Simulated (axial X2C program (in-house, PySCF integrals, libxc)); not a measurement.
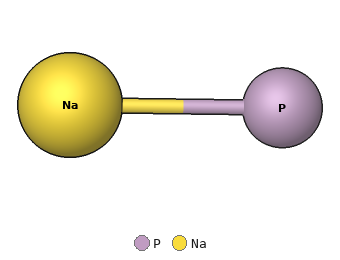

The molecule at the reference distance of 2.629 Å.

**PNa⁻: relativistic diatomic calculation**

- system: PNa⁻, single determinant with Ω = 1/2 (not the lowest found). The distance is the PBE0 minimum at charge −1.
- method: expectation values, HF and Kohn-Sham, two-component X2C with atomic mean-field Coulomb and Gaunt terms, P dyall-av3z, Na dyall-av3z (cores contracted) (axial X2C program (in-house, PySCF integrals, libxc))

### Input
```
{"zs": [15, 11], "q": -1, "bas": ["dyall-av3z", "dyall-av3z"], "r0": 2.62, "levels": ["PBE0", "HF", "r2SCAN", "B3LYP", "LDA"], "nst": 3}
```

The line is the task of a batch: nuclear charges, charge, bases, the levels to run, a first guess of the distance and further settings. This report covers the levels named above. The log is that of the reference distance.

Launched within a batch (the task file carries these settings):
```bash
python <driver script> task.json out
```

### The program's output
```
two-component X2C + atomic mean field  PBE0
basis functions 138  fitting functions 706  grid points 4363
iter        total energy     max residual
   1       -504.337253637     2.09e-01
   2       -504.362665905     2.90e-03
   3       -504.362329583     2.58e-03
   4       -504.362726805     4.00e-04
   5       -504.362734266     8.70e-05
   6       -504.362734420     1.19e-05
   7       -504.362734445     1.26e-05
   8       -504.362734471     1.08e-05
   9       -504.362734454     1.06e-05
  10       -504.362734373     3.65e-06
  11       -504.362734361     1.73e-06
  12       -504.362734361     4.17e-07
converged
one-electron -772.98236486  Coulomb 273.11552689  exact exchange -9.19623665  xc functional -28.44895933  nuclear repulsion 33.21195884  atomic mean-field constant -0.06265926
```

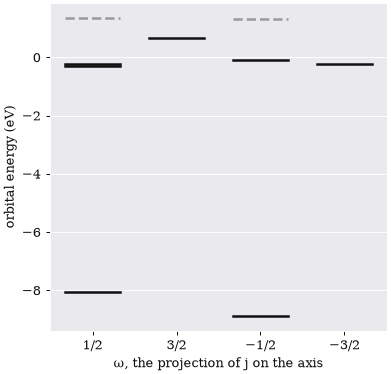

Orbital energies (PBE0) near the frontier at 2.63 Å, filled (solid) and empty (dashed). The highest filled spinor (3/2; 81 % P p, 13 % Na p) lies at 0.66 eV, the lowest empty one (−1/2; 51 % Na p, 40 % Na s) at 1.33 eV. A filled level above zero is held only by the finite basis .

### Outcome

| quantity | value |
| --- | --- |
| outcome | HF and B3LYP not converged |
| hardware | 1 thread of Arm Neoverse V2, 24 GiB of memory available, shared host |
| wall time | 6 s |
| peak memory | 0.26 GiB |

### What went wrong

The SCF did not converge for HF and B3LYP; the log shown is that of a level that did.
